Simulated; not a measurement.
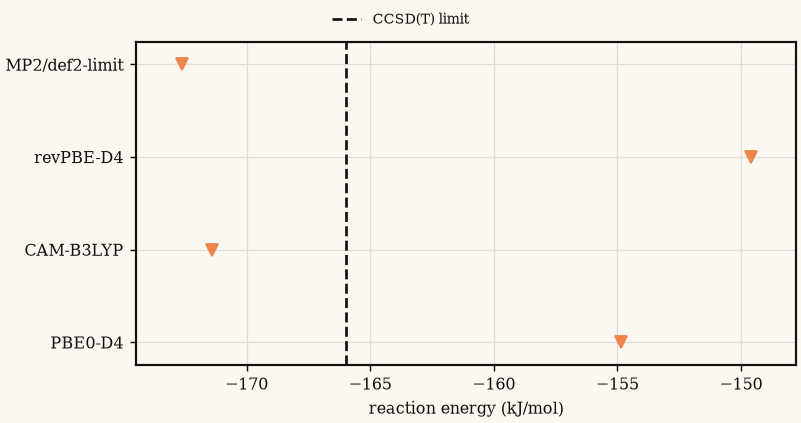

Electronic reaction energy of CH₇BOSi (CB[SiH2]O) → CH₇BOSi (BO[SiH2]C) (SMILES in brackets) at several levels (functionals in def2-TZVPP unless a basis is named), isolated molecules at PBE0-D4 triple-zeta geometries, minima by their frequencies, no zero-point or thermal terms. The line is frozen-core CCSD(T) at the basis limit (MP2 extrapolated from triple and quadruple zeta, plus CCSD(T) less MP2 in a smaller set). No dispersion term is added to CAM-B3LYP.

Question: Which level comes closest to the line (CCSD(T) limit), and which misses most?

Answer: Closest CAM-B3LYP (−171.4 kJ/mol), against −166.0 kJ/mol; farthest revPBE-D4 (−149.6 kJ/mol).

Question: Give the values.

Answer:
| level | kJ/mol | less CCSD(T) limit |
| --- | --- | --- |
| MP2/def2-limit | −172.6 | −6.6 |
| revPBE-D4 | −149.6 | 16.4 |
| CAM-B3LYP | −171.4 | −5.4 |
| PBE0-D4 | −154.9 | 11.1 |
| CCSD(T) limit | −166.0 | 0.0 |

Note: one conformer of each flexible molecule.
